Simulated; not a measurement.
**YHg (CsCl type): bands and what follows from them**

What do the bands of YHg (CsCl type) imply? The runs give the Fermi surface and transport coefficients.

Method: DFT r²SCAN, scalar-relativistic, plane waves, PAW.

6 further runs of the same task are left out: 6 set aside as unsound or not needed.

**1. Starting point**

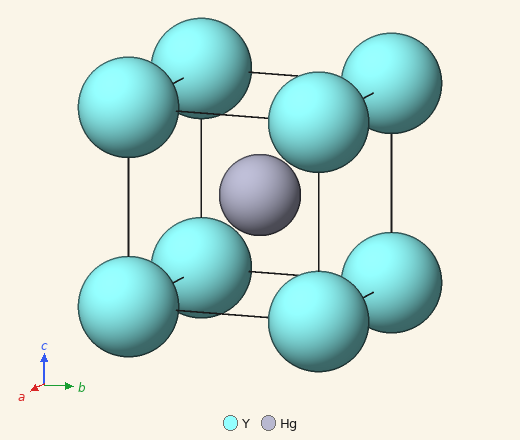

Start, viewed slightly off an axis; yttrium light teal, mercury light grey. Atoms on the faces are drawn again on the opposite ones.

As a file:

```cif
data_structure
_symmetry_space_group_name_H-M 'P 1'
_symmetry_Int_Tables_number 1
_cell_length_a 3.6820
_cell_length_b 3.6820
_cell_length_c 3.6820
_cell_angle_alpha 90.000
_cell_angle_beta 90.000
_cell_angle_gamma 90.000
_cell_volume 49.92
loop_
_atom_site_label
_atom_site_type_symbol
_atom_site_fract_x
_atom_site_fract_y
_atom_site_fract_z
_atom_site_occupancy
Y1 Y 0.00000 0.00000 0.00000 1
Hg1 Hg 0.50000 0.50000 0.50000 1
```

The cell is the measured one, not relaxed. An earlier run on this cell at r²SCAN gave 1.42 GPa at 24.959 Å³/atom (10×10×10 mesh), a metal on this mesh.

**2. Bands on a fine mesh, Fermi surface**

input.yaml reads:

```yaml
crystal:
  lattice:
    - [3.6820017071, 0.0, 0.0]
    - [0.0, 3.6820017071, 0.0]
    - [0.0, 0.0, 3.6820017071]
  atoms:
    - { symbol: "Y", position: [0.0, 0.0, 0.0] }
    - { symbol: Hg, position: [0.5, 0.5, 0.5] }
basis:
  ecutwfc: 500
  ecutrho_ratio: 4
kpoints:
  mp_grid: { grid: [10, 10, 10] }
hamiltonian:
  xc: r2scan
scf:
  occupations: { method: gaussian, width: 0.05 }
output:
  forces: true
  stress: true
  eigenvalues: true
  eigenstates:
    nscf_kmesh: { grid: [16, 16, 16] }
    de_dk: true
    e_range: [-2.5, 2.5]
  write_density: true
  write_potential: true
  elf: true
  volumetric_format: npy
```

On the command line:

```console
dft run input.yaml --threads 4 --pin off --max-ram 9216MiB --backend cpu --events-out ev --progress --plain --runs-dir out
```

Standard output:

```text
Warning: RAYON_NUM_THREADS=4 ignored (pool sized by the plan → 4); use --threads N
Engine: dft, aarch64-unknown-linux-gnu
Pseudopotentials: kind: paw
Pseudopotential: Y, paw, valence charge 11, recommended cutoff 500 eV (meta_gga), Y.paw
Pseudopotential: Hg, paw, valence charge 20, recommended cutoff 500 eV (meta_gga), Hg.paw
Functional definition: r2SCAN
  parameter k0 = 0.174
  parameter k1 = 0.065
  parameter a1 = 4.9479
  exchange = r2scan_x(k0 = k0, k1 = k1, a1 = a1)
  correlation = r2scan_c
Crystal: 2 atoms, lattice volume = 49.917 Å³
Basis set: ecut = 500 eV, 1309 PW (Γ), exchange–correlation on 108×108×108 points (64 copies of the dense FFT grid, shifted against one another)
Bands: 20, of which v1, the nominal top of the filled ones, is band 16 counted from 1 (15 counted from 0)
Symmetry: 48 space group operations
Space group: Pm-3m (ITA 221), of the structure as read, at distance tolerance 3.7e-5 Å
k-points: 56 of 1000
Non-local potential: Y, projectors of the file, l = 0: 3, l = 1: 2, l = 2: 2, l = 3: 1
Non-local potential: Hg, projectors of the file, l = 0: 3, l = 1: 2, l = 2: 2, l = 3: 1
PAW form: soft (Blöchl's): semilocal exchange-correlation on the pseudo side does not see the compensation charge
PAW frozen core: Y, regenerated for the run's functional (the file was generated under x = pbe(κ = 0.804, μ = 0.2195149727645171), c = pbe(β = 0.06672455060314922))
PAW frozen core: Hg, regenerated for the run's functional (the file was generated under x = pbe(κ = 0.804, μ = 0.2195149727645171), c = pbe(β = 0.06672455060314922))
PAW one-centre angular grid: Y, 590 points (default); XC on 160 Gauss nodes
PAW one-centre angular grid: Hg, 590 points (default); XC on 160 Gauss nodes
Initial density: superposition of atomic densities (neutral atoms: chi_scale 0, normalization atom), corrected by the library's trained network
Initial wavefunctions: pseudopotential atomic-orbital guess
Functional: x = r2scan, c = r2scan; τ floored in thin density (d = 2e-4 eV/Å³)
SCF iter   1: F=—  HF=-17688.719209 eV  |F-HF|=—  |Δ(HF+E_count)|=         —  Δρ=7.77e-3  dr2=6.15e-2  dr2_τ=9.36e-3  ethr=1.77e-3  ⟨swp⟩=5.9  Hψ=4659  notcnv=0
preconditioner: auto → Kerker (q_TF=auto, 2.520 Å⁻¹)  [metal: Δε(μ)=0.051 eV  Ē_g=9.054 eV  σ=0.050 eV  W_gap=0.45  n_scr=18 (ndim 8)  ℏωp=20.4 eV  f_vac=0.000  D(μ)=1.24/eV (n_scr^D=6)]
SCF iter   2: F=—  HF=-17688.744333 eV  |F-HF|=—  |Δ(HF+E_count)|=   2.51e-2  Δρ=4.90e-3  dr2=2.75e-2  dr2_τ=5.58e-4  ethr=1.98e-4  ⟨swp⟩=2.0  Hψ=1802  notcnv=0  defer=20
preconditioner: auto → Resta (q_TF=auto, 2.520 Å⁻¹)  ε∞=6.2  [insulator: Δε(μ)=0.065 eV  Ē_g=8.950 eV  σ=0.050 eV  W_gap=0.55  n_scr=18 (ndim 8)  ℏωp=20.4 eV  f_vac=0.000  D(μ)=1.01/eV (n_scr^D=6)  ε∞_Penn≈6.2]
SCF iter   3: F=—  HF=-17688.738423 eV  |F-HF|=—  |Δ(HF+E_count)|=   5.91e-3  Δρ=9.39e-4  dr2=4.80e-4  dr2_τ=1.72e-4  ethr=8.86e-5  ⟨swp⟩=2.4  Hψ=1779  notcnv=0  defer=20
SCF iter   4: F=—  HF=-17688.738660 eV  |F-HF|=—  |Δ(HF+E_count)|=   2.36e-4  Δρ=2.97e-4  dr2=5.49e-5  dr2_τ=3.65e-6  ethr=1.55e-6  ⟨swp⟩=2.4  Hψ=1705  notcnv=0  defer=20
SCF iter   5: F=—  HF=-17688.738679 eV  |F-HF|=—  |Δ(HF+E_count)|=   1.94e-5  Δρ=7.67e-5  dr2=3.03e-6  dr2_τ=3.55e-7  ethr=1.77e-7  ⟨swp⟩=3.0  Hψ=1763  notcnv=0  defer=20
SCF iter   6: F=—  HF=-17688.738687 eV  |F-HF|=—  |Δ(HF+E_count)|=   7.74e-6  Δρ=2.05e-5  dr2=3.17e-7  dr2_τ=4.18e-8  ethr=9.77e-9  ⟨swp⟩=2.4  Hψ=1751  notcnv=0  defer=20
SCF iter   7: F=—  HF=-17688.738687 eV  |F-HF|=—  |Δ(HF+E_count)|=   2.39e-8  Δρ=4.85e-6  dr2=1.05e-8  dr2_τ=5.84e-10  ethr=1.02e-9  ⟨swp⟩=2.0  Hψ=1520  notcnv=0  defer=20
SCF iter   8: F=—  HF=-17688.738687 eV  |F-HF|=—  |Δ(HF+E_count)|=   2.83e-8  Δρ=1.66e-6  dr2=2.07e-9  dr2_τ=1.31e-10  ethr=3.38e-11  ⟨swp⟩=2.0  Hψ=1693  notcnv=0  defer=20
SCF iter   9: F=—  HF=-17688.738687 eV  |F-HF|=—  |Δ(HF+E_count)|=   2.26e-9  Δρ=3.22e-7  dr2=5.37e-11  dr2_τ=4.61e-12  ethr=6.68e-12  ⟨swp⟩=2.0  Hψ=1663  notcnv=0  defer=20
SCF iter  10: F=-17688.738687 eV  HF=-17688.738687 eV  |F-HF|=3.64e-12  |Δ(HF+E_count)|=  7.64e-11  Δρ=4.50e-8  dr2=6.59e-13  dr2_τ=2.03e-13  ethr=1.00e-12  ⟨swp⟩=7.3  Hψ=4857  notcnv=0
SCF 1 converged in 10 iterations: F = -17688.738687 eV  dr2 = 6.59e-13
NSCF: frozen V_eff on 165 k-points
SCF converged after 10 iterations
Free energy (F): -17688.738687 eV
Harris-Foulkes:  -17688.738687 eV  (|F-HF|=3.64e-12)
Internal energy: -17688.737220 eV  (E = F + TS)
E sigma→0 (E₀):  -17688.737954 eV
Entropy (-TS):   -0.001467 eV (-0.733 meV/atom)
Fermi energy:    13.970995 eV
--- Per-component energies (eV) ---
  E_band       = -525.901088
  E_kinetic    = 908.898010
  E_local      = -3329.869949  (includes V_loc(G=0)·N_el)
  E_nonlocal   = 119.641061
  E_hartree    = 1382.352080
  E_xc         = -378.194038
  E_vxc        = -515.321279  (∫ρ·V_xc dr)
  E_paw        = -12810.742401  (= ΣΔE_a)
  E_vpaw       = -506.711040  (= ΣTr[D̂ρ^β])
  E_aug_tail   = 0.000389  (compensation charges beyond the density's cutoff)
  E_vtau       = 32.757547  (kinetic-family band-sum trace: ∫τ·v_τ [+ j·A + Jᵃ·Aᵃ] dr)
  E_ewald      = -3580.519491
  E_core_change = -0.302881  (= ΣΔE_core)
  E_smearing   = -0.001467  (= −TS)
  E_closure    = -0.000000  (closes the sum)
  Σ components = -17688.738687   (vs F -17688.738687, Δ=0.00e0)
--- Forces (eV/Å), atoms counted from 1 ---
  atom   1  Y      0.00000000     0.00000000     0.00000000
  atom   2  Hg     0.00000000    -0.00000000    -0.00000000
  max |Σ_I F_I| component: 5.18e-29 eV/Å
--- Stress (GPa, compression-positive) ---
        1.415969       0.000000       0.000000
       -0.000000       1.415969      -0.000000
        0.000000       0.000000       1.415969
  P = ⅓ Tr σ = 1.4160 GPa (14.160 kbar)
--- Band table (eV; the first three rows and the last of 56) ---
  k-point 0: bands = ["-104.0044", "-51.7804", "-51.7804", "-51.7804", "-30.9252", "-10.1400", "-10.1400", "-10.1400", "5.4932", "5.7206", "5.7206", "6.3497", "6.3497", "6.3497", "14.3599", "14.3599", "17.9797", "17.9797", "17.9797", "18.5129"]
  k-point 1: bands = ["-104.0044", "-51.7807", "-51.7804", "-51.7804", "-30.9235", "-10.1657", "-10.1383", "-10.1383", "5.6318", "5.7355", "5.7841", "6.3373", "6.3373", "6.3557", "14.2776", "14.3380", "17.1471", "17.1471", "17.9304", "17.9544"]
  k-point 2: bands = ["-104.0044", "-51.7815", "-51.7803", "-51.7803", "-30.9193", "-10.2324", "-10.1338", "-10.1338", "5.7748", "5.8267", "6.1697", "6.3052", "6.3052", "6.3714", "13.7216", "14.2793", "16.2750", "16.2750", "17.3669", "17.8884"]
  k-point 55: bands = ["-104.0044", "-51.7831", "-51.7831", "-51.7831", "-30.8771", "-10.3302", "-10.3302", "-10.3302", "5.9954", "5.9954", "5.9954", "6.7891", "6.7891", "11.7849", "11.7849", "11.7849", "11.9219", "19.0526", "19.0526", "19.7122"]
--- Fermi surface from the table of eigenstates, both spin states counted (twice the sheets' area in a run without spin) ---
  How far the three rows differ hints at the mesh's error and does not bound it.
  reading                E - E_F (eV)   area (Å⁻²)  resistivity times mean free path along x, y, z (Ω·m²), under one mean free path over the surface
  by tetrahedra               -0.0023       23.518  1.2999e-15  1.2999e-15  1.2999e-15
  by the states' slopes  not read: the table lacks a row of a band that the level cuts (widen output.eigenstates.e_range, raise output.eigenstates.top_band)
  on every second point       -0.0276       22.057  1.3860e-15  1.3860e-15  1.3860e-15
```

Wall time 6.2 s (4 threads of Arm Neoverse V1, shared host); peak memory 0.47 GiB.

This gives: volume 24.959 Å³/atom, pressure 1.42 GPa, metallic.

Bands that cross the Fermi level on the 16×16×16 mesh (edges cut at 2.5 eV from it):

| spin | band | lowest (eV) | highest (eV) |
| --- | --- | --- | --- |
| both | 15 | -2.47 | 0.39 |
| both | 16 | -2.19 | 0.57 |
| both | 17 | -2.05 | 2.40 |

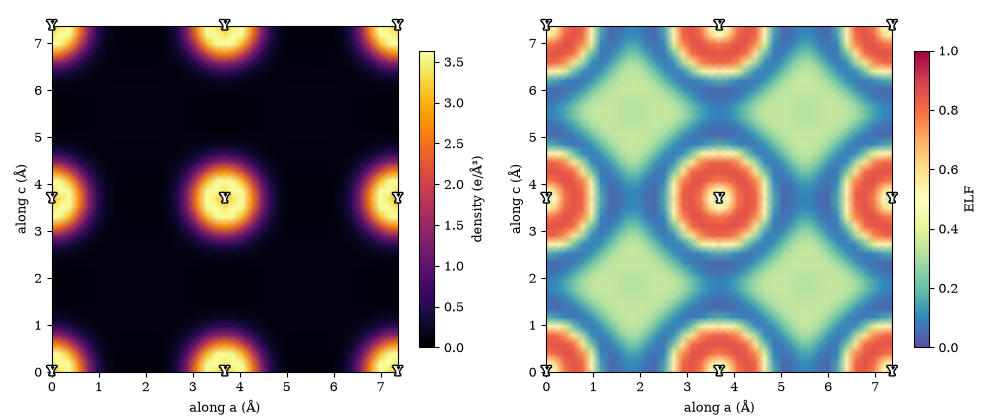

Density (left) and ELF (right) in a lattice plane of the grid's cell (edges 3.68 and 3.68 Å, at 0.000 of the third edge), which holds Y. Only atoms in the plane are labelled. Both are smooth fields of the valence electrons: close to the nuclei they are not physical.

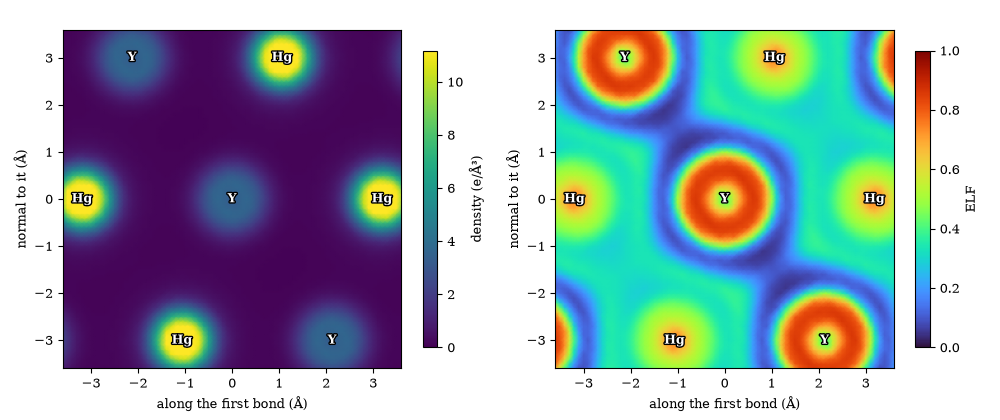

Density and ELF in the plane through atom 1 (Y) and two of its nearest Hg neighbours; the density scale stops at 11.18 e/Å³.

**3. States of the whole zone by energy, transport at constant relaxation time**

Changes to input.yaml since step 2:

```diff
@@ -21,9 +21,2 @@
   eigenvalues: true
-  eigenstates:
-    nscf_kmesh: { grid: [16, 16, 16] }
-    de_dk: true
-    e_range: [-2.5, 2.5]
-  write_density: true
-  write_potential: true
-  elf: true
-  volumetric_format: npy
+  states_by_energy: { minimum_broadening: 0.025 }
```

On the command line:

```console
dft run input.yaml --threads 4 --pin off --max-ram 9216MiB --backend cpu --events-out ev --progress --plain --runs-dir out
```

Standard output:

```text
Warning: RAYON_NUM_THREADS=4 ignored (pool sized by the plan → 4); use --threads N
[... 10 set-up lines as earlier in the session ...]
Crystal: 2 atoms, lattice volume = 49.917 Å³
Basis set: ecut = 500 eV, 1309 PW (Γ), exchange–correlation on 108×108×108 points (64 copies of the dense FFT grid, shifted against one another)
Bands: 20, of which v1, the nominal top of the filled ones, is band 16 counted from 1 (15 counted from 0)
[... 2 set-up lines as earlier in the session ...]
k-points: 56 of 1000
[... 10 set-up lines as earlier in the session ...]
SCF iter   1: F=—  HF=-17688.719209 eV  |F-HF|=—  |Δ(HF+E_count)|=         —  Δρ=7.77e-3  dr2=6.15e-2  dr2_τ=9.36e-3  ethr=1.77e-3  ⟨swp⟩=5.9  Hψ=4659  notcnv=0
preconditioner: auto → Kerker (q_TF=auto, 2.520 Å⁻¹)  [metal: Δε(μ)=0.051 eV  Ē_g=9.054 eV  σ=0.050 eV  W_gap=0.45  n_scr=18 (ndim 8)  ℏωp=20.4 eV  f_vac=0.000  D(μ)=1.24/eV (n_scr^D=6)]
SCF iter   2: F=—  HF=-17688.744333 eV  |F-HF|=—  |Δ(HF+E_count)|=   2.51e-2  Δρ=4.90e-3  dr2=2.75e-2  dr2_τ=5.58e-4  ethr=1.98e-4  ⟨swp⟩=2.0  Hψ=1802  notcnv=0  defer=20
preconditioner: auto → Resta (q_TF=auto, 2.520 Å⁻¹)  ε∞=6.2  [insulator: Δε(μ)=0.065 eV  Ē_g=8.950 eV  σ=0.050 eV  W_gap=0.55  n_scr=18 (ndim 8)  ℏωp=20.4 eV  f_vac=0.000  D(μ)=1.01/eV (n_scr^D=6)  ε∞_Penn≈6.2]
SCF iter   3: F=—  HF=-17688.738423 eV  |F-HF|=—  |Δ(HF+E_count)|=   5.91e-3  Δρ=9.39e-4  dr2=4.80e-4  dr2_τ=1.72e-4  ethr=8.86e-5  ⟨swp⟩=2.4  Hψ=1779  notcnv=0  defer=20
SCF iter   4: F=—  HF=-17688.738660 eV  |F-HF|=—  |Δ(HF+E_count)|=   2.36e-4  Δρ=2.97e-4  dr2=5.49e-5  dr2_τ=3.65e-6  ethr=1.55e-6  ⟨swp⟩=2.4  Hψ=1705  notcnv=0  defer=20
SCF iter   5: F=—  HF=-17688.738685 eV  |F-HF|=—  |Δ(HF+E_count)|=   2.51e-5  Δρ=7.67e-5  dr2=3.03e-6  dr2_τ=3.55e-7  ethr=1.77e-7  ⟨swp⟩=3.0  Hψ=1765  notcnv=0  defer=20
SCF iter   6: F=—  HF=-17688.738687 eV  |F-HF|=—  |Δ(HF+E_count)|=   2.00e-6  Δρ=2.05e-5  dr2=3.17e-7  dr2_τ=4.18e-8  ethr=9.77e-9  ⟨swp⟩=2.4  Hψ=1749  notcnv=0  defer=20
SCF iter   7: F=-17688.738687 eV  HF=-17688.738687 eV  |F-HF|=2.30e-8  |Δ(HF+E_count)|=   2.38e-8  Δρ=4.85e-6  dr2=1.05e-8  dr2_τ=5.90e-10  ethr=3.23e-10  ⟨swp⟩=6.3  Hψ=4550  notcnv=0
SCF 1 converged in 7 iterations: F = -17688.738687 eV  dr2 = 1.05e-8
NSCF: frozen V_eff on 8 k-points
SCF converged after 7 iterations
Free energy (F): -17688.738687 eV
Harris-Foulkes:  -17688.738687 eV  (|F-HF|=2.30e-8)
Internal energy: -17688.737219 eV  (E = F + TS)
E sigma→0 (E₀):  -17688.737953 eV
Entropy (-TS):   -0.001468 eV (-0.734 meV/atom)
Fermi energy:    13.970991 eV
--- Per-component energies (eV) ---
  E_band       = -525.901107
  E_kinetic    = 908.898074
  E_local      = -3329.868941  (includes V_loc(G=0)·N_el)
  E_nonlocal   = 119.640809
  E_hartree    = 1382.351161
  E_xc         = -378.194082
  E_vxc        = -515.321347  (∫ρ·V_xc dr)
  E_paw        = -12810.742257  (= ΣΔE_a)
  E_vpaw       = -506.710918  (= ΣTr[D̂ρ^β])
  E_aug_tail   = 0.000389  (compensation charges beyond the density's cutoff)
  E_vtau       = 32.757553  (kinetic-family band-sum trace: ∫τ·v_τ [+ j·A + Jᵃ·Aᵃ] dr)
  E_ewald      = -3580.519491
  E_core_change = -0.302881  (= ΣΔE_core)
  E_smearing   = -0.001468  (= −TS)
  E_closure    = 0.000000  (closes the sum)
  Σ components = -17688.738687   (vs F -17688.738687, Δ=0.00e0)
--- Forces (eV/Å), atoms counted from 1 ---
  atom   1  Y     -0.00000000     0.00000000    -0.00000000
  atom   2  Hg     0.00000000     0.00000000     0.00000000
  max |Σ_I F_I| component: 1.55e-29 eV/Å
--- Stress (GPa, compression-positive) ---
        1.416300      -0.000000       0.000000
       -0.000000       1.416300       0.000000
        0.000000      -0.000000       1.416300
  P = ⅓ Tr σ = 1.4163 GPa (14.163 kbar)
--- Band table (eV; the first three rows and the last of 56) ---
  k-point 0: bands = ["-104.0044", "-51.7804", "-51.7804", "-51.7804", "-30.9251", "-10.1400", "-10.1400", "-10.1400", "5.4932", "5.7206", "5.7206", "6.3497", "6.3497", "6.3497", "14.3598", "14.3598", "17.9798", "17.9798", "17.9798", "18.5129"]
  k-point 1: bands = ["-104.0044", "-51.7807", "-51.7803", "-51.7803", "-30.9235", "-10.1657", "-10.1382", "-10.1382", "5.6318", "5.7354", "5.7841", "6.3373", "6.3373", "6.3556", "14.2775", "14.3379", "17.1472", "17.1472", "17.9304", "17.9545"]
  k-point 2: bands = ["-104.0044", "-51.7815", "-51.7803", "-51.7803", "-30.9193", "-10.2323", "-10.1337", "-10.1337", "5.7748", "5.8267", "6.1697", "6.3052", "6.3052", "6.3713", "13.7215", "14.2792", "16.2750", "16.2750", "17.3669", "17.8884"]
  k-point 55: bands = ["-104.0043", "-51.7831", "-51.7831", "-51.7831", "-30.8770", "-10.3302", "-10.3302", "-10.3302", "5.9954", "5.9954", "5.9954", "6.7891", "6.7891", "11.7850", "11.7850", "11.7850", "11.9219", "19.0527", "19.0527", "19.7120"]
```

It took 33 s on 4 threads of Arm Neoverse V1, shared host; peak memory 0.79 GiB.

In short: volume 24.959 Å³/atom, pressure 1.42 GPa, no gap.

A script then sums the file of states by energy over Fermi windows, for rigid-band transport at a constant relaxation time τ. Negative carriers are holes, and the chemical potential counts from the run's Fermi level:

| T (K) | electrons added (10¹⁹ cm⁻³) | chemical potential (eV) | σ/τ xx (10²⁰/Ω m s) | Seebeck xx (μV/K) | Lorenz xx (10⁻⁸ V²/K²) |
| --- | --- | --- | --- | --- | --- |
| 300 | 0 | 0.010 | 4.86 | 6 | 2.41 |
| 300 | 1 | 0.010 | 4.86 | 6 | 2.41 |
| 300 | -1 | 0.010 | 4.86 | 6 | 2.41 |
| 300 | 10 | 0.014 | 4.84 | 7 | 2.41 |
| 300 | -10 | 0.006 | 4.87 | 6 | 2.41 |
| 300 | 100 | 0.047 | 4.69 | 8 | 2.41 |
| 300 | -100 | -0.028 | 5.01 | 6 | 2.42 |
| 600 | 0 | 0.006 | 4.83 | 14 | 2.33 |
| 600 | 1 | 0.006 | 4.83 | 14 | 2.33 |
| 600 | -1 | 0.005 | 4.83 | 13 | 2.33 |
| 600 | 10 | 0.009 | 4.81 | 14 | 2.33 |
| 600 | -10 | 0.002 | 4.85 | 13 | 2.33 |
| 600 | 100 | 0.041 | 4.67 | 16 | 2.31 |
| 600 | -100 | -0.031 | 4.98 | 12 | 2.35 |
| 900 | 0 | -0.004 | 4.8 | 21 | 2.23 |
| 900 | 1 | -0.003 | 4.8 | 21 | 2.23 |
| 900 | -1 | -0.004 | 4.8 | 20 | 2.23 |
| 900 | 10 | 0.000 | 4.79 | 21 | 2.22 |
| 900 | -10 | -0.007 | 4.82 | 20 | 2.23 |
| 900 | 100 | 0.029 | 4.65 | 23 | 2.21 |
| 900 | -100 | -0.039 | 4.95 | 18 | 2.25 |

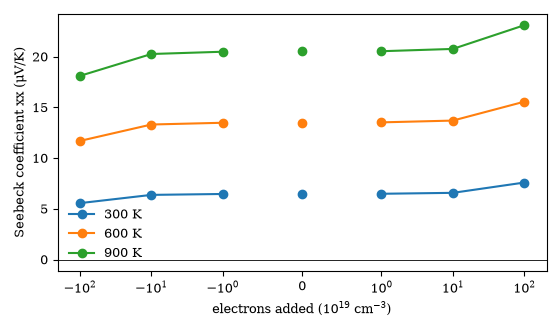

Seebeck coefficient against doping.

**4. What came out**

| quantity | value |
| --- | --- |
| Fermi-surface area, spins summed | 23.52 Å⁻² |
| resistivity × mean free path, xx and zz | 1.30, 1.30 × 10⁻¹⁵ Ω m² |
| largest S²σ/τ along x | at 900 K with 100 × 10¹⁹ cm⁻³ electrons, S = 23 μV/K |

What this shows: On the fine mesh the Fermi surface has sheets from 3 bands. Among the cases computed, S²σ/τ along x is largest at 900 K for electron doping of 100 × 10¹⁹ cm⁻³. That is the edge of the range tried, not a located peak. Spin–orbit coupling is left out, though the cell holds Hg; in elements this heavy it can shift levels and gaps by tenths of an eV.
